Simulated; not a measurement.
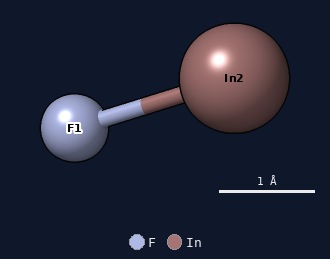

**Figure 1.** The structure (ball-and-stick view, seen at an oblique angle; atoms are numbered from 1 in the order of the input). Sticks mark near contacts. Bond lengths as drawn: F–In 1.99 Å.

## Run report: InF, frequency calculation

- system: InF
- method: CCSD(T)/def2-TZVP, RHF, core potentials def2-TZVP

The run did not end well. The geometry was optimised with CCSD(T)/def2-TZVP.

### The input
```yaml
crystal:
  periodic: [false, false, false]
  atoms:
    - {symbol: F, position_ang: [-0.000000, -0.000000, 0.018577]}
    - {symbol: In, position_ang: [0.000000, 0.000000, 2.006913]}
basis:
  gaussian:
    orbitals: def2-TZVP
correlation:
  method: ccsd_t
accuracy: high
phonons:
  temperatures: {t_min: 298.15, t_max: 298.15, t_step: 1}
scf:
  omitted_lower_state_checks: [cluster_reference]
```

Command:
```bash
dft run job.yaml --threads 1 --pin off --max-ram 3480MiB --events-out events.jsonl --progress --plain --runs-dir runs
```

### Output
```
Functional definition: HF
  name "HF"
  exchange = exact_x
  correlation = 0
these checks for a lower state are left out or cut short: cluster_reference
1402 factors; integrals over basis functions are off by at most 2.1e-9 eV
mean field evaluation 1: about -7854.9699 eV, gradient 3.7e1 eV
mean field evaluation 2: about -7854.9730 eV, gradient 3.7e1 eV
mean field evaluation 4: about -7857.4306 eV, gradient 2.0e0 eV
mean field evaluation 8: about -7857.4510 eV, gradient 3.5e-4 eV
mean field -7857.45100728 eV, -288.7559985459 hartree, gradient 1.5e-8 eV, S^2 0.000000; 0 other end points of the search recorded, 0 dependent functions left out
5 core orbitals not correlated: weight in the atoms' cores, before any rotation towards them, 1.000 or more for the frozen orbitals, at most 0.000 for the correlated occupied ones
reference -7857.45100728 eV, -288.7559985459 hartree; 10, 10 occupied and 66, 66 virtual orbitals, 1402 factors
second order -14.22857846 eV of doubles, -0.00000000 eV of singles
cycle   1  -13.60580011 eV  change    6.2e-1 eV  update   1.1e-1
cycle   2  -13.93849919 eV  change   -3.3e-1 eV  update   3.9e-2
cycle   3  -14.02151147 eV  change   -8.3e-2 eV  update   2.2e-2
cycle   4  -14.01392761 eV  change    7.6e-3 eV  update   6.2e-3
cycle   5  -14.01026320 eV  change    3.7e-3 eV  update   2.6e-3
cycle   6  -14.01050009 eV  change   -2.4e-4 eV  update   1.1e-3
cycle   7  -14.01072836 eV  change   -2.3e-4 eV  update   4.1e-4
cycle   8  -14.01062597 eV  change    1.0e-4 eV  update   1.2e-4
cycle   9  -14.01061010 eV  change    1.6e-5 eV  update   3.7e-5
cycle  10  -14.01064077 eV  change   -3.1e-5 eV  update   1.4e-5
cycle  11  -14.01062452 eV  change    1.6e-5 eV  update   6.1e-6
cycle  12  -14.01062636 eV  change   -1.8e-6 eV  update   2.6e-6
cycle  13  -14.01062686 eV  change   -5.0e-7 eV  update   7.7e-7
cycle  14  -14.01062671 eV  change    1.5e-7 eV  update   2.5e-7
cycle  15  -14.01062693 eV  change   -2.1e-7 eV  update   8.2e-8
cycle  16  -14.01062704 eV  change   -1.1e-7 eV  update   3.4e-8
cycle  17  -14.01062652 eV  change    5.1e-7 eV  update   1.4e-7
cycle  18  -14.01062652 eV  change    1.4e-9 eV  update   4.8e-8
cycle  19  -14.01062648 eV  change    4.3e-8 eV  update   1.6e-8
cycle  20  -14.01062647 eV  change    5.0e-9 eV  update   4.8e-9
cycle  21  -14.01062647 eV  change   9.9e-10 eV  update   1.2e-9
perturbative correction -0.41380450 eV, -0.0152070349 hartree
the calculation of the forces begins
mean field evaluation 16: about -7857.4510 eV, gradient 1.5e-8 eV
these checks for a lower state are left out or cut short: starts, cluster_reference, orbital_swaps, neighbouring_geometries, increment
1402 factors; integrals over basis functions are off by at most 2.1e-9 eV
mean field -7857.45100693 eV, -288.7559985331 hartree, gradient 1.9e-8 eV, S^2 0.000000; 0 other end points of the search recorded, 0 dependent functions left out
[... from here on the field's lines of each further geometry are left out, up to the last ...]
5 core orbitals not correlated: weight in the atoms' cores, before any rotation towards them, 1.000 or more for the frozen orbitals, at most 0.000 for the correlated occupied ones
reference -7857.45040154 eV, -288.7559762854 hartree; 10, 10 occupied and 66, 66 virtual orbitals, 1402 factors
second order -14.22921242 eV of doubles, -0.00000000 eV of singles
cycle   1  -13.60597843 eV  change    6.2e-1 eV  update   1.1e-1
cycle   2  -13.93873622 eV  change   -3.3e-1 eV  update   3.9e-2
cycle   3  -14.02190557 eV  change   -8.3e-2 eV  update   2.2e-2
cycle   4  -14.01434114 eV  change    7.6e-3 eV  update   6.2e-3
cycle   5  -14.01066492 eV  change    3.7e-3 eV  update   2.6e-3
cycle   6  -14.01090102 eV  change   -2.4e-4 eV  update   1.1e-3
cycle   7  -14.01113181 eV  change   -2.3e-4 eV  update   4.1e-4
cycle   8  -14.01102904 eV  change    1.0e-4 eV  update   1.3e-4
cycle   9  -14.01101331 eV  change    1.6e-5 eV  update   3.7e-5
cycle  10  -14.01104396 eV  change   -3.1e-5 eV  update   1.4e-5
cycle  11  -14.01102732 eV  change    1.7e-5 eV  update   6.2e-6
cycle  12  -14.01102929 eV  change   -2.0e-6 eV  update   2.6e-6
cycle  13  -14.01102982 eV  change   -5.3e-7 eV  update   7.8e-7
cycle  14  -14.01102961 eV  change    2.2e-7 eV  update   2.5e-7
cycle  15  -14.01102986 eV  change   -2.5e-7 eV  update   8.2e-8
cycle  16  -14.01102993 eV  change   -6.6e-8 eV  update   3.4e-8
cycle  17  -14.01102952 eV  change    4.0e-7 eV  update   9.7e-8
cycle  18  -14.01102955 eV  change   -2.9e-8 eV  update   3.0e-8
cycle  19  -14.01102951 eV  change    3.9e-8 eV  update   1.1e-8
cycle  20  -14.01102951 eV  change    8.5e-9 eV  update   3.8e-9
cycle  21  -14.01102951 eV  change   1.5e-10 eV  update   1.0e-9
perturbative correction -0.41395203 eV, -0.0152124565 hartree
the calculation of the forces begins
these checks for a lower state are left out or cut short: starts, cluster_reference, orbital_swaps, neighbouring_geometries, increment
1402 factors; integrals over basis functions are off by at most 2.1e-9 eV
mean field -7857.45150519 eV, -288.7560168437 hartree, gradient 9.0e-8 eV, S^2 0.000000; 0 other end points of the search recorded, 0 dependent functions left out
5 core orbitals not correlated: weight in the atoms' cores, before any rotation towards them, 1.000 or more for the frozen orbitals, at most 0.000 for the correlated occupied ones
reference -7857.45150519 eV, -288.7560168437 hartree; 10, 10 occupied and 66, 66 virtual orbitals, 1402 factors
second order -14.22794132 eV of doubles, -0.00000000 eV of singles
cycle   1  -13.60561909 eV  change    6.2e-1 eV  update   1.1e-1
cycle   2  -13.93825989 eV  change   -3.3e-1 eV  update   3.9e-2
cycle   3  -14.02111461 eV  change   -8.3e-2 eV  update   2.2e-2
cycle   4  -14.01351113 eV  change    7.6e-3 eV  update   6.2e-3
cycle   5  -14.00985854 eV  change    3.7e-3 eV  update   2.6e-3
cycle   6  -14.01009571 eV  change   -2.4e-4 eV  update   1.1e-3
cycle   7  -14.01032182 eV  change   -2.3e-4 eV  update   4.1e-4
cycle   8  -14.01021947 eV  change    1.0e-4 eV  update   1.2e-4
cycle   9  -14.01020442 eV  change    1.5e-5 eV  update   3.7e-5
cycle  10  -14.01023471 eV  change   -3.0e-5 eV  update   1.4e-5
cycle  11  -14.01021857 eV  change    1.6e-5 eV  update   6.1e-6
cycle  12  -14.01022032 eV  change   -1.8e-6 eV  update   2.6e-6
cycle  13  -14.01022087 eV  change   -5.5e-7 eV  update   7.6e-7
cycle  14  -14.01022080 eV  change    7.2e-8 eV  update   2.5e-7
cycle  15  -14.01022109 eV  change   -2.9e-7 eV  update   8.0e-8
cycle  16  -14.01022112 eV  change   -3.3e-8 eV  update   3.1e-8
cycle  17  -14.01022063 eV  change    4.9e-7 eV  update   1.5e-7
cycle  18  -14.01022064 eV  change   -4.7e-9 eV  update   5.2e-8
cycle  19  -14.01022060 eV  change    4.2e-8 eV  update   1.7e-8
cycle  20  -14.01022059 eV  change    8.9e-9 eV  update   5.2e-9
cycle  21  -14.01022059 eV  change   4.3e-10 eV  update   1.3e-9
perturbative correction -0.41365640 eV, -0.0152015923 hartree
the calculation of the forces begins
```

### Outcome

- outcome: stopped at the time limit
- hardware: 1 thread of Arm Neoverse V1, 24 GiB of memory available, shared host
- wall time: 12 min
- peak memory: 0.57 GiB

The run was cut off by its time limit, so the output is incomplete.
